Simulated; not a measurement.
# Which axis? Three views of AlGa₃O₆

AlGa₃O₆ (space group R3, No. 146), a = 4.895 Å and c = 13.198 Å. The picture shows the structure after relaxing cell and atoms with LDA.

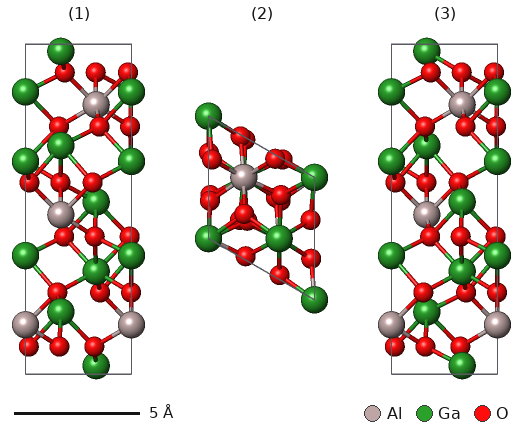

## Read from the plot

1. Which panel looks down c?

## Answers

1. Panel (2). Down c the outline of a hexagonal cell is a rhombus with angles of 60° and 120°, 4.89 Å on a side. The other two show rectangles of 4.24 by 13.20 Å, since a and b make an angle of 120° and so one of them is seen foreshortened.

Atoms that lie behind one another merge in such a view: the 42 balls drawn show at 34 places down a, 34 places down b and 24 places down c.

The structure was constructed for the calculation and doesn't come from an experiment.

Cost of the run (cell relaxation, LDA, AlGa3O6, 10 atoms, k-mesh 6×6×6, cutoff 420 eV): 24 s of wall time on 8 threads of Arm Neoverse N1, shared host.
